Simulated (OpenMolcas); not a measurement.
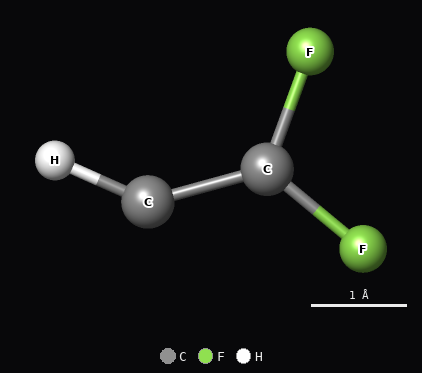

Figure 1. The structure as given in the input (ball-and-stick view, seen on its broad side). Bond lengths as drawn: C–C 1.30 Å, C–F 1.31 to 1.32 Å and C–H 1.07 Å.

# Single-point calculation of C₂HF₂ (part 1 of 2)

The run: single-point calculation of C₂HF₂, multiplicity 4. Method and program: MC-PDFT (tLSDA)/ANO-RCC-VTZP, DKH2 (OpenMolcas 26.06).

The geometry is that of the parent species in another charge or spin state. The geometry comes from this level: PBE0-D4/def2-TZVP.

## What the program printed
```
--- Start Module: gateway ---

                                              &GATEWAY

                       available to each process: 1.9 GB of memory, 1 thread

++    Symmetry information:
      ---------------------

                    Character Table for C1

                             E
                    a        1  x, y, xy, Rz, z, xz, Ry, yz, Rx, I
--

++    Basis set information:
      ----------------------

      Basis set label: C.ANO-RCC...4S3P2D1F.

      Electronic valence basis set:
      ------------------
      Associated Effective Charge   6.000000 au
      Associated Actual Charge      6.000000 au
      Nuclear Model: Point charge

      Shell  nPrim  nBasis  Cartesian Spherical Contaminant
         s      14       4        X
         p       9       3        X
         d       4       2                 X
         f       3       1                 X

      Basis set label: F.ANO-RCC...4S3P2D1F.

      Electronic valence basis set:
      ------------------
      Associated Effective Charge   9.000000 au
      Associated Actual Charge      9.000000 au
      Nuclear Model: Point charge

      Shell  nPrim  nBasis  Cartesian Spherical Contaminant
         s      14       4        X
         p       9       3        X
         d       4       2                 X
         f       3       1                 X

      Basis set label: H.ANO-RCC...3S2P1D.

      Electronic valence basis set:
      ------------------
      Associated Effective Charge   1.000000 au
      Associated Actual Charge      1.000000 au
      Nuclear Model: Point charge

      Shell  nPrim  nBasis  Cartesian Spherical Contaminant
         s       8       3        X
         p       4       2        X
         d       3       1                 X
--

++    Molecular structure info:
      -------------------------

                    ************************************************
                    **** Cartesian Coordinates / bohr, angstrom ****
                    ************************************************

     Center  Label                x              y              z                     x              y              z
        1      C1              -0.053290       1.724753      -0.028157             -0.028200       0.912700      -0.014900
        2      C2               0.309159      -0.691829       0.235460              0.163600      -0.366100       0.124600
        3      F3               1.972496      -1.722863       1.762170              1.043800      -0.911700       0.932500
        4      F4              -0.930879      -2.481588      -0.983225             -0.492600      -1.313200      -0.520300
        5      H5              -1.203000       3.032066      -1.064672             -0.636600       1.604500      -0.563400

                    ***************************************
                    *    InterNuclear Distances / bohr    *
                    ***************************************

               1 C1            2 C2            3 F3            4 F4            5 H5
    1 C1       0.000000
    2 C2       2.457790        0.000000
    3 F3       4.381226        2.482048        0.000000
    4 F4       4.401775        2.495221        4.067240        0.000000
    5 H5       2.026144        4.224258        6.378413        5.520966        0.000000

                    *******************************************
                    *    InterNuclear Distances / angstrom    *
                    *******************************************

               1 C1            2 C2            3 F3            4 F4            5 H5
    1 C1       0.000000
    2 C2       1.300606        0.000000
    3 F3       2.318445        1.313443        0.000000
    4 F4       2.329319        1.320414        2.152291        0.000000
    5 H5       1.072189        2.235381        3.375311        2.921569        0.000000

                    **************************************
                    *    Valence Bond Angles / degree    *
                    **************************************
                          Atom centers                 Phi
                      2 C2       1 C1       5 H5       140.62
                      1 C1       2 C2       3 F3       124.98
                      1 C1       2 C2       4 F4       125.42
                      3 F3       2 C2       4 F4       109.60

           ***************************************************************
           *              Valence Dihedral Angles / degree               *
           ***************************************************************
                    Atom centers                       Phi1     Phi2     Theta
           3 F3       2 C2       1 C1       5 H5        124.98   140.62  -180.00
           4 F4       2 C2       1 C1       5 H5        125.42   140.62    -0.00
--

            Nuclear Potential Energy            109.97603990 au

--- Stop Module: gateway /rc=_RC_ALL_IS_WELL_ ---

--- Start Module: seward ---

                                              &SEWARD

                       available to each process: 1.9 GB of memory, 1 thread

               SEWARD will generate:
                  Multipole Moment integrals up to order  2
                  Kinetic Energy integrals
                  Nuclear Attraction integrals (point charge)
                  One-Electron Hamiltonian integrals
                  Velocity integrals
                  Relativistic Douglas-Kroll-Hess integrals:
                    - Parametrization         : EXP
                    - DKH order of Hamiltonian: 2
                    - DKH order of Properties : 0
                         - multipole moment operators
                         - electric potential operators
                         - contact operators
                  Orbital angular momentum around (  0.3436  -1.0226   0.2573 )
                  Velocity quadrupole around (  0.3436  -1.0226   0.2573 )
                  Atomic mean-field integrals
                  RI decomposed two-electron repulsion integrals stored Cholesky style
                   - acCD auxiliary basis
                   - CD Threshold:   1.00E-04

                   Integrals are discarded if absolute value <: 1.00E-14
                   Integral cutoff threshold is set to       <: 1.00E-16

            Nuclear Potential Energy            109.97603990 au

      Basis set specifications :
      Symmetry species         a
      Basis functions          134

--- Stop Module: seward /rc=_RC_ALL_IS_WELL_ ---
--- Module seward spent 4 seconds ---

--- Start Module: rasscf ---

                                              &RASSCF

                       available to each process: 1.9 GB of memory, 1 thread

      Header of the ONEINT file:
      --------------------------

      OrdInt status: non-squared

      Cartesian coordinates in angstrom:
      -----------------------------------------------------
      No.  Label        X            Y            Z
      -----------------------------------------------------
       1   C1        -0.02820000   0.91270000  -0.01490000
       2   C2         0.16360000  -0.36610000   0.12460000
       3   F3         1.04380000  -0.91170000   0.93250000
       4   F4        -0.49260000  -1.31320000  -0.52030000
       5   H5        -0.63660000   1.60450000  -0.56340000
      -----------------------------------------------------
      Nuclear repulsion energy =  109.97603990

++    Wave function specifications:
      -----------------------------

      Number of closed shell electrons          28
      Number of electrons in active shells       3
      Max number of holes in RAS1 space          0
      Max nr of electrons in RAS3 space          0
      Number of inactive orbitals               14
      Number of active orbitals                  3
      Number of secondary orbitals             117
      Spin quantum number                      1.5
      State symmetry                             1
--

++    Orbital specifications:
      -----------------------

      Symmetry species                           1
                                                 a
      Frozen orbitals                            0
      Inactive orbitals                         14
      Active orbitals                            3
      RAS1 orbitals                              0
      RAS2 orbitals                              3
      RAS3 orbitals                              0
      Secondary orbitals                       117
      Deleted orbitals                           0
      Number of basis functions                134
--

++    CI expansion specifications:
      ----------------------------

      Number of CSFs                             1
      Number of determinants                     1
      Number of root(s) required                 1
      Root chosen for geometry opt.              1
      CI root used                               1

      highest root included in the CI            1
      max. size of the explicit Hamiltonian      1
--

++    Optimization specifications:
      ----------------------------

      RASSCF algorithm: LK RI/DF
      Maximum number of macro iterations       200
      Maximum number of SX iterations          100
      Threshold for RASSCF energy            1.000E-08
      Threshold for max MO rotation          1.000E-01
      Threshold for max BLB element          1.000E-04
      Level shift parameter                  5.000E-01
      Make Quasi-Newton update
--

      The MO-coefficients are taken from the file:
      step2.RasOrb
      Title: RASSCF average (pseudo-natural) orbitals

      Total molecular charge    0.00

      ************************************************************************************************************************
      *                                            Wave function control section                                             *
      ************************************************************************************************************************

                                         RASSCF iterations: Energy and convergence statistics
                                         ----------------------------------------------------
```

Run time: the OpenMolcas run behind this (5 atoms in its input) took 16 s of wall time on one thread of Arm Neoverse V2. Command: `pymolcas step4.input > step4.log`. The host was shared with other jobs.
